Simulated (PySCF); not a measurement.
# C₂H₆GeSi: NMR shifts, electronic excitations and K edges in gas and solvents, part 2 of 2

PySCF 2.14.0. Atoms count from 0.

## Step 5: Ultraviolet spectrum: wB97X-D/def2-SVPD

Job settings and geometry (Å):

```
{"job": {"kind": "uv", "xc": "wB97X-D", "basis": "def2-SVPD", "dynamic": true, "nstates": 6, "ntriplets": 0}, "charge": 0, "multiplicity": 1}
Si     2.596888    -0.028365     0.033467
C      0.771285     0.105700    -0.078755
C     -0.447146     0.194036    -0.151191
Ge    -2.342195     0.328685    -0.259912
H      2.975625    -1.439210     0.336404
H      3.096597     0.862562     1.120758
H      3.209070     0.381695    -1.263716
H     -2.934559     0.063538     1.131340
H     -2.709465     1.742354    -0.732490
H     -2.852252    -0.715805    -1.262648
```

With the program's defaults for keys left out, this is: TDDFT wB97X-D/def2-SVPD, vertical, gas phase, core orbitals frozen in the response.

What it wrote:

```text
coarse grid: 39024 points
cycle   1  E = -2445.8310435150  dE = -5.764e-01  |g| = 4.526e-01  |ddm| = 5.065e+00
cycle   2  E = -2445.8482836348  dE = -1.724e-02  |g| = 4.073e-01  |ddm| = 1.467e+00
cycle   3  E = -2445.8708192833  dE = -2.254e-02  |g| = 3.450e-02  |ddm| = 7.044e-01
cycle   4  E = -2445.8710078497  dE = -1.886e-04  |g| = 2.504e-02  |ddm| = 1.510e-01
cycle   5  E = -2445.8711572191  dE = -1.494e-04  |g| = 9.347e-03  |ddm| = 5.634e-02
cycle   6  E = -2445.8711798691  dE = -2.265e-05  |g| = 1.380e-03  |ddm| = 2.976e-02
cycle   7  E = -2445.8711805439  dE = -6.748e-07  |g| = 3.742e-04  |ddm| = 6.965e-03
final grid: 79616 points
cycle   8  E = -2445.8709537241  dE = -5.720e-07  |g| = 2.791e-04  |ddm| = 8.932e-03
cycle   9  E = -2445.8709537365  dE = -1.231e-08  |g| = 2.248e-04  |ddm| = 1.685e-03
cycle  10  E = -2445.8709537454  dE = -8.964e-09  |g| = 8.889e-05  |ddm| = 4.477e-04
cycle  11  E = -2445.8709537474  dE = -2.001e-09  |g| = 2.557e-05  |ddm| = 2.035e-04
cycle  12  E = -2445.8709537476  dE = -1.692e-10  |g| = 8.017e-06  |ddm| = 8.517e-05
converged SCF energy = -2445.8709537476

Static polarisability (au): isotropic 84.351, principal 67.456 67.460 118.138

Singlet excitations
state   eV       nm        f      main configurations
  1   5.6284    220.3   0.00000   H->L 0.44, H-1->L+1 0.43
  2   5.8833    210.7   0.00308   H-1->L+1 0.47, H->L 0.46
  3   5.8833    210.7   0.00308   H->L+1 0.47, H-1->L 0.47
  4   7.5703    163.8   0.00001   H->L+2 0.80
  5   7.5707    163.8   0.00001   H-1->L+2 0.80
  6   7.9521    155.9   1.56412   H->L+1 0.42, H-1->L 0.42
```

Wall time 34 s (1 thread, shared host).

Frontier orbitals and where they lie:

| orbital | eV | atoms |
| --- | --- | --- |
| HOMO−3 | -11.94 | Ge3 24 %, Si0 18 %, H7 18 % |
| HOMO−2 | -11.94 | Ge3 24 %, Si0 18 %, H8 16 % |
| HOMO−1 | -9.92 | C1 37 %, C2 36 %, Si0 7 % |
| HOMO | -9.92 | C1 37 %, C2 36 %, Si0 7 % |
| LUMO | 1.22 | C1 26 %, C2 26 %, Si0 16 % |
| LUMO+1 | 1.22 | C1 26 %, C2 26 %, Si0 16 % |
| LUMO+2 | 1.63 | Ge3 51 %, Si0 9 %, C2 9 % |

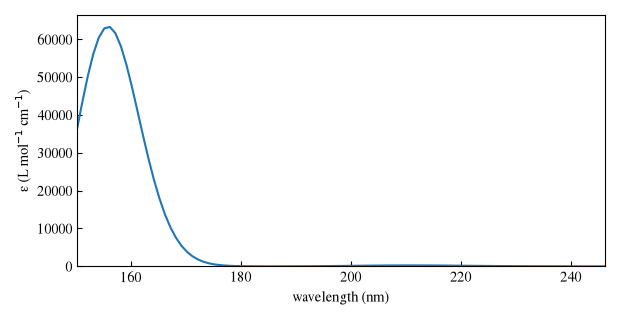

Absorption spectrum: each of the 6 states is a Gaussian band of 0.4 eV half-width at 1/e. Beyond the last state computed it falls off for lack of states.

Further results of this job:

| property | computed |
| --- | --- |
| dipole moment (D) | 0.50 |
| polarisability (Å³) | 12.50 |
| HOMO–LUMO gap (eV) | 11.14 |
| −ε(HOMO) (eV) | 9.92 |
| C6 with itself (au) | 2285 |

## Step 6: Excited states and response: wB97X-D/def2-SVPD in acetonitrile

Settings changed since step 5:

```diff
@@ -1,2 +1,2 @@
-{"job": {"kind": "uv", "xc": "wB97X-D", "basis": "def2-SVPD", "dynamic": true, "nstates": 6, "ntriplets": 0}, "charge": 0, "multiplicity": 1}
+{"job": {"kind": "uv", "xc": "wB97X-D", "basis": "def2-SVPD", "solvent": "acetonitrile", "nstates": 6, "ntriplets": 0}, "charge": 0, "multiplicity": 1}
 Si     2.596888    -0.028365     0.033467
```

Method: TDDFT wB97X-D/def2-SVPD, vertical, IEF-PCM acetonitrile (non-equilibrium linear response), core orbitals frozen in the response.

What it wrote:

```text
coarse grid: 39024 points
cycle   1  E = -2445.8346326755  dE = -5.795e-01  |g| = 4.473e-01  |ddm| = 5.073e+00
cycle   2  E = -2445.8524871969  dE = -1.785e-02  |g| = 3.982e-01  |ddm| = 1.437e+00
cycle   3  E = -2445.8729540937  dE = -2.047e-02  |g| = 3.308e-02  |ddm| = 7.105e-01
cycle   4  E = -2445.8731879405  dE = -2.338e-04  |g| = 1.871e-02  |ddm| = 1.546e-01
cycle   5  E = -2445.8732733261  dE = -8.539e-05  |g| = 8.452e-03  |ddm| = 5.605e-02
cycle   6  E = -2445.8732918022  dE = -1.848e-05  |g| = 1.475e-03  |ddm| = 2.613e-02
cycle   7  E = -2445.8732925798  dE = -7.776e-07  |g| = 3.661e-04  |ddm| = 7.027e-03
final grid: 79616 points
cycle   8  E = -2445.8730649616  dE = -5.675e-07  |g| = 2.892e-04  |ddm| = 9.005e-03
cycle   9  E = -2445.8730649737  dE = -1.209e-08  |g| = 2.452e-04  |ddm| = 1.624e-03
cycle  10  E = -2445.8730649852  dE = -1.157e-08  |g| = 7.603e-05  |ddm| = 4.741e-04
cycle  11  E = -2445.8730649869  dE = -1.621e-09  |g| = 2.442e-05  |ddm| = 2.074e-04
cycle  12  E = -2445.8730649870  dE = -1.546e-10  |g| = 7.444e-06  |ddm| = 8.370e-05
converged SCF energy = -2445.8730649870

Static polarisability (au): isotropic 111.227, principal 93.046 93.077 147.559

Singlet excitations
state   eV       nm        f      main configurations
  1   5.6944    217.7   0.00000   H->L 0.36, H-1->L+1 0.36, H->L+1 0.09
  2   5.9406    208.7   0.00459   H-1->L+1 0.45, H->L 0.44
  3   5.9407    208.7   0.00458   H->L+1 0.44, H-1->L 0.44
  4   7.6062    163.0   0.00001   H->L+2 0.85
  5   7.6066    163.0   0.00000   H-1->L+2 0.85
  6   7.7918    159.1   1.89163   H->L+1 0.37, H-1->L 0.37, H-1->L+1 0.09
```

It took 33 s on 1 thread, shared host.

This run: HOMO -10.01 eV, LUMO 1.19 eV; lowest singlet 5.69 eV.

## Step 7: Excited states and response: wB97X-D/def2-SVPD in dichloromethane

Settings changed since step 6:

```diff
@@ -1,2 +1,2 @@
-{"job": {"kind": "uv", "xc": "wB97X-D", "basis": "def2-SVPD", "solvent": "acetonitrile", "nstates": 6, "ntriplets": 0}, "charge": 0, "multiplicity": 1}
+{"job": {"kind": "uv", "xc": "wB97X-D", "basis": "def2-SVPD", "solvent": "dichloromethane", "nstates": 6, "ntriplets": 0}, "charge": 0, "multiplicity": 1}
 Si     2.596888    -0.028365     0.033467
```

With the program's defaults for keys left out, this is: TDDFT wB97X-D/def2-SVPD, vertical, IEF-PCM dichloromethane (non-equilibrium linear response), core orbitals frozen in the response.

What it wrote:

```text
coarse grid: 39024 points
cycle   1  E = -2445.8341777143  dE = -5.791e-01  |g| = 4.479e-01  |ddm| = 5.072e+00
cycle   2  E = -2445.8519732366  dE = -1.780e-02  |g| = 3.992e-01  |ddm| = 1.440e+00
cycle   3  E = -2445.8726559861  dE = -2.068e-02  |g| = 3.317e-02  |ddm| = 7.100e-01
cycle   4  E = -2445.8728852885  dE = -2.293e-04  |g| = 1.929e-02  |ddm| = 1.539e-01
cycle   5  E = -2445.8729751802  dE = -8.989e-05  |g| = 8.621e-03  |ddm| = 5.570e-02
cycle   6  E = -2445.8729943806  dE = -1.920e-05  |g| = 1.459e-03  |ddm| = 2.658e-02
cycle   7  E = -2445.8729951399  dE = -7.593e-07  |g| = 3.635e-04  |ddm| = 7.042e-03
final grid: 79616 points
cycle   8  E = -2445.8727676338  dE = -5.673e-07  |g| = 2.872e-04  |ddm| = 8.983e-03
cycle   9  E = -2445.8727676459  dE = -1.205e-08  |g| = 2.409e-04  |ddm| = 1.625e-03
cycle  10  E = -2445.8727676569  dE = -1.100e-08  |g| = 7.720e-05  |ddm| = 4.680e-04
cycle  11  E = -2445.8727676585  dE = -1.599e-09  |g| = 2.467e-05  |ddm| = 2.044e-04
cycle  12  E = -2445.8727676586  dE = -1.755e-10  |g| = 7.443e-06  |ddm| = 8.291e-05
converged SCF energy = -2445.8727676586

Static polarisability (au): isotropic 107.022, principal 88.535 88.559 143.970

Singlet excitations
state   eV       nm        f      main configurations
  1   5.6852    218.1   0.00000   H->L 0.40, H-1->L+1 0.40
  2   5.9295    209.1   0.00473   H-1->L+1 0.46, H->L 0.45
  3   5.9295    209.1   0.00472   H->L+1 0.45, H-1->L 0.45
  4   7.5944    163.3   0.00001   H->L+2 0.84
  5   7.5948    163.2   0.00001   H-1->L+2 0.84
  6   7.7505    160.0   1.92651   H->L+1 0.40, H-1->L 0.40
```

Run time: 32 s. Hardware: 1 thread, shared host.

In short: HOMO -9.99 eV, LUMO 1.20 eV; lowest singlet 5.69 eV.

## Step 8: Core excitations: BHandHLYP/def2-SVPD+aug-pcX-1+pcseg-1

Settings changed since step 7:

```diff
@@ -1,2 +1,2 @@
-{"job": {"kind": "uv", "xc": "wB97X-D", "basis": "def2-SVPD", "solvent": "dichloromethane", "nstates": 6, "ntriplets": 0}, "charge": 0, "multiplicity": 1}
+{"job": {"kind": "xas", "xc": "BHandHLYP", "basis": {"default": "aug-pcX-1", "H": "pcseg-1", "Si": "def2-SVPD", "Ge": "def2-SVPD"}}, "charge": 0, "multiplicity": 1}
 Si     2.596888    -0.028365     0.033467
```

Level: core-valence-separated TDA BHandHLYP/aug-pcX-1 H:pcseg-1 Si:def2-SVPD Ge:def2-SVPD, K edges, non-relativistic, gas phase.

What it wrote:

```text
coarse grid: 39024 points
cycle   1  E = -2445.7785904756  dE = -5.388e-01  |g| = 4.058e-01  |ddm| = 4.091e+00
cycle   2  E = -2445.7941478285  dE = -1.556e-02  |g| = 3.447e-01  |ddm| = 1.280e+00
cycle   3  E = -2445.8140934116  dE = -1.995e-02  |g| = 3.892e-02  |ddm| = 5.118e-01
cycle   4  E = -2445.8141464989  dE = -5.309e-05  |g| = 3.722e-02  |ddm| = 9.916e-02
cycle   5  E = -2445.8144889516  dE = -3.425e-04  |g| = 5.368e-03  |ddm| = 4.487e-02
cycle   6  E = -2445.8144965301  dE = -7.578e-06  |g| = 3.506e-04  |ddm| = 1.478e-02
final grid: 79616 points
cycle   7  E = -2445.8144807372  dE = -5.222e-08  |g| = 1.544e-04  |ddm| = 2.566e-03
cycle   8  E = -2445.8144807426  dE = -5.401e-09  |g| = 9.519e-05  |ddm| = 7.420e-04
cycle   9  E = -2445.8144807442  dE = -1.605e-09  |g| = 3.267e-05  |ddm| = 1.965e-04
cycle  10  E = -2445.8144807444  dE = -1.992e-10  |g| = 1.146e-05  |ddm| = 4.255e-05
converged SCF energy = -2445.8144807444

C K edge
   eV          f      from atoms
  282.597   0.05612   C1
  282.597   0.05613   C1
  282.769   0.04541   C2
  282.769   0.04543   C2
  285.897   0.01961   C2
  285.960   0.00408   C1
  286.238   0.00067   C2 C1
  286.283   0.00912   C1 C2
  286.920   0.00938   C1
  286.921   0.00937   C1
  286.953   0.00187   C1
  287.175   0.01130   C2
```

It took 17 s on 1 thread, shared host.

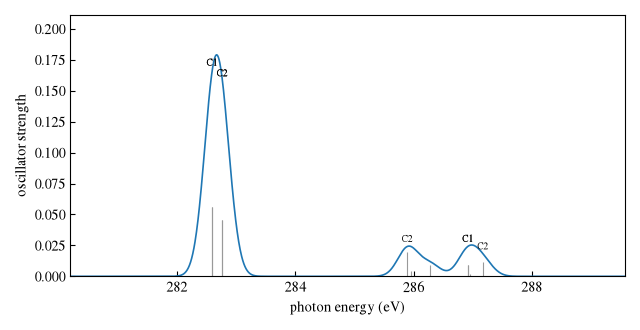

The C K edge. Lines are broadened to a width of 0.40 eV (Gaussian).

## Step 9: Comparing the runs: NMR shifts

Shifts (ppm), means over like atoms, with basis size and wall time:

| run | C2 | C1 | H7 | H4 | Si0 | Ge3 | functions | time |
| --- | --- | --- | --- | --- | --- | --- | --- | --- |
| PBE0/pcSseg-1 in acetonitrile | 118.7 | 113.2 | 4.31 | 4.17 | -97.1 | -282 | 129 | 27 s |
| PBE0/pcSseg-1 in dichloromethane | 118.4 | 113.0 | 4.30 | 4.17 | -97.1 | -282 | 129 | 20 s |

The continuum's effect on the ground state:

| solvent | ε | polarisation energy (Eh) | μ (D) |
| --- | --- | --- | --- |
| dichloromethane | 8.93 | -0.0021 | 0.60 |
| acetonitrile | 35.69 | -0.0025 | 0.62 |

## Step 10: Comparing the runs: electronic excitations

Excitations and ground-state properties, with basis size and wall time:

| run | lowest singlet (eV) | brightest (eV) | f | gap (eV) | α (Å³) | μ (D) | functions | time |
| --- | --- | --- | --- | --- | --- | --- | --- | --- |
| wB97X-D/def2-SVPD | 5.63 | 7.95 | 1.564 | 11.14 | 12.50 | 0.50 | 150 | 34 s |
| wB97X-D/def2-SVPD in acetonitrile | 5.69 | 7.79 | 1.892 | 11.20 | 16.48 | 0.65 | 150 | 33 s |
| wB97X-D/def2-SVPD in dichloromethane | 5.69 | 7.75 | 1.927 | 11.19 | 15.86 | 0.63 | 150 | 32 s |

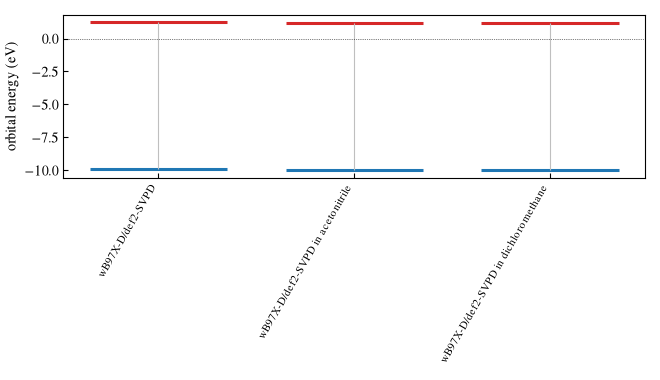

HOMO (blue) and LUMO (red) run by run.

The continuum's effect on the ground state:

| solvent | ε | polarisation energy (Eh) | μ (D) |
| --- | --- | --- | --- |
| dichloromethane | 8.93 | -0.0020 | 0.63 |
| acetonitrile | 35.69 | -0.0024 | 0.65 |

## Step 11: Outcome

What follows sums up all 2 parts.

| quantity | value |
| --- | --- |
| point group | C3 |
| rotational constants (main isotopes) | 40.86, 0.84, 0.84 GHz |
| 13C shifts against TMS (PBE0/pcSseg-1, acetonitrile) | 118.7, 113.2 ppm |
| 1H shifts against TMS (PBE0/pcSseg-1, acetonitrile, means over atoms taken as alike) | 4.31, 4.17 ppm |
| 29Si shifts against TMS (PBE0/pcSseg-1, acetonitrile) | -97.1 ppm |
| 73Ge shifts against GeMe4 (PBE0/pcSseg-1, acetonitrile) | -282 ppm |
| lowest singlet (wB97X-D/def2-SVPD) | 5.63 eV (220 nm), f = 0.000 |
| brightest single state of those computed | state 6, 7.95 eV, f = 1.564 |
| C K edge | first line 282.60 eV, strongest 282.60 eV (f = 0.056) |
| range of the shift of C2 | 118.4 to 118.7 ppm |
| range of the lowest singlet | 5.63 to 5.69 eV |

In words: The optimisation took 3 steps and gained 0.092 eV; among the close pairs (by a distance rule), Ge3–H7 changed most, from 1.492 to 1.535 Å. The lowest singlet, at 5.63 eV, is HOMO→LUMO 0.44, HOMO−1→LUMO+1 0.43 and is dark; of the 6 states computed, the strongest absorption comes from state 6 at 7.95 eV (the last computed, so partners may be missing). At the C edge the strongest single line lifts a 1s electron of C1 into LUMO+1 (weight 0.72), 0.0 eV above the first line. Absolute edge energies from this method are off by several eV; spacings are better. Across the 2 runs the shift of C2 moves most, between 118.4 (PBE0/pcSseg-1 in dichloromethane) and 118.7 ppm (PBE0/pcSseg-1 in acetonitrile). Part of that comes from the computed reference. The continuum holds electrostatics alone: no hydrogen bonds to the solvent, and the gas-phase geometry is kept. The lowest singlet runs from 5.63 eV (wB97X-D/def2-SVPD) to 5.69 eV (wB97X-D/def2-SVPD in acetonitrile), while the orbital gap spans 11.14 to 11.20 eV. The lowest state need not be the same one in every run. Spin-orbit coupling is left out, which matters for shieldings and couplings at and beside the heavy atoms.
